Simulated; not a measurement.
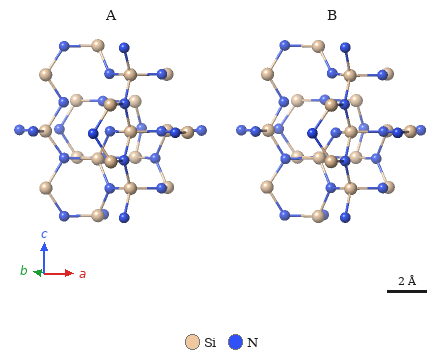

Two geometries of a defect cell of composition Si17N23, drawn at one scale. One is the start of a relaxation, the other its converged end. The picture is a ball-and-stick view of the atoms within 5.0 Å of the atom that moves most (axes of the cell of the calculation (origin shifted)), seen from a free direction.

Level of theory: DFT, PBEsol, PAW, plane waves. (plane-wave cutoff 420 eV; k-point mesh 1 × 1 × 1; mesh shifted by (0.25, 0.25, 0.25); collinear spin; atoms relaxed in a fixed cell; force threshold 0.03 eV/Å; at most 80 steps)

Q: Which of the two is the end point?

A: Structure B is the relaxed one. The largest move is that of an N atom, 0.27 Å roughly along [3 2 −1]. By element the largest moves are N 0.27 Å, Si 0.11 Å. The lattice vectors keep their values. Near-neighbour distances that change, for instance: N–Si 1.807 → 1.681 Å, N–Si 1.818 → 1.740 Å, N–Si 1.750 → 1.679 Å, N–Si 1.699 → 1.770 Å. Bond angles that change, for instance: N–Si–N 106.7° → 117.9°, Si–N–Si 120.8° → 113.6°, N–Si–N 108.1° → 115.2°. After 8 accepted moves (9 points after the start) the energy has fallen by 1.393 eV per cell of the calculation. The largest force component goes from 2.5 to 0.028 eV/Å. The line search rejected the trial step at point 4 of the run. The program noted that the starting moments weren't kept. The run took 38 s on 1 × NVIDIA H100 80GB HBM3 with 2 threads of AMD EPYC 7R13 Processor, peak memory 1.2 GiB.

Limits of the set-up: the periodic images lie only 7.6 Å apart, so the values are limited by the cell's size.
